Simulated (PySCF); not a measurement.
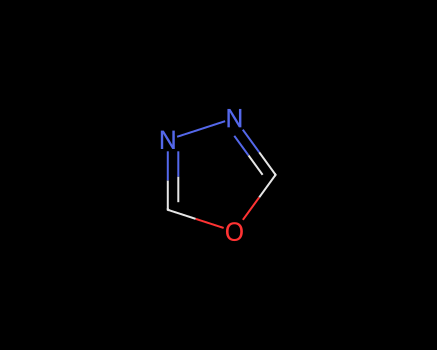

Source: calculation with PySCF.

Skeletal drawing of a molecule.

Q: Give its SMILES.

A: c1nnco1

Q: What is the molecular formula?

A: C2H2N2O.

The PBE0-D3(BJ)/def2-SVP geometry optimisation behind this (7 atoms in its input) took 17 s of wall time on one thread (processor not recorded).
